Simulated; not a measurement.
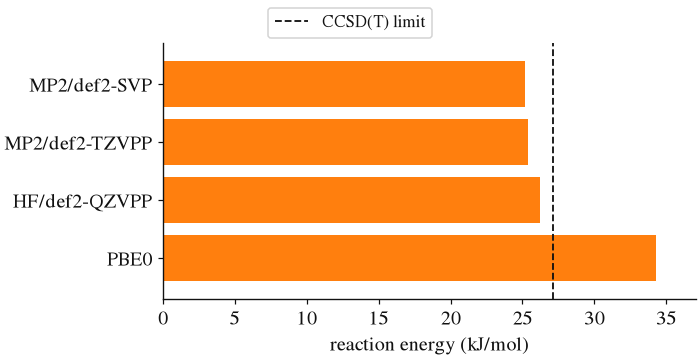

Electronic reaction energy of CH₃BO₂ (OB1CO1) + HfBrClF₂ ([F][Hf]([F])([Cl])[Br]) → CH₂BFO (FB1CO1) + HfHOBrClF ([OH][Hf]([F])([Cl])[Br]) (SMILES in brackets) at several levels (functionals in def2-TZVPP unless a basis is named), isolated molecules at PBE0-D4 triple-zeta geometries, minima by their frequencies, no zero-point or thermal terms. The line is frozen-core CCSD(T) at the basis limit (MP2 extrapolated from triple and quadruple zeta, plus CCSD(T) less MP2 in a smaller set). The distance of MP2/def2-SVP and MP2/def2-TZVPP to the limit includes basis error. Core potentials past Kr.

Which level comes closest to the line (CCSD(T) limit), and which misses most?

Closest HF/def2-QZVPP (26.2 kJ/mol), against 27.1 kJ/mol; farthest PBE0 (34.3 kJ/mol).

What do zero-point energy and temperature add?

Zero-point change −5.1 kJ/mol; at 298.15 K and 1 bar the CCSD(T) limit plus thermal terms gives an enthalpy of reaction of 23.9 and a free energy of 20.3 kJ/mol (harmonic PBE0-D4 modes, ideal gas).

Known limits of this run: no scalar relativity up to krypton; outer-core shells are correlated without core-valence functions, which makes the correlated values less sure; spin-orbit coupling is left out, and with Hf it can shift these values.
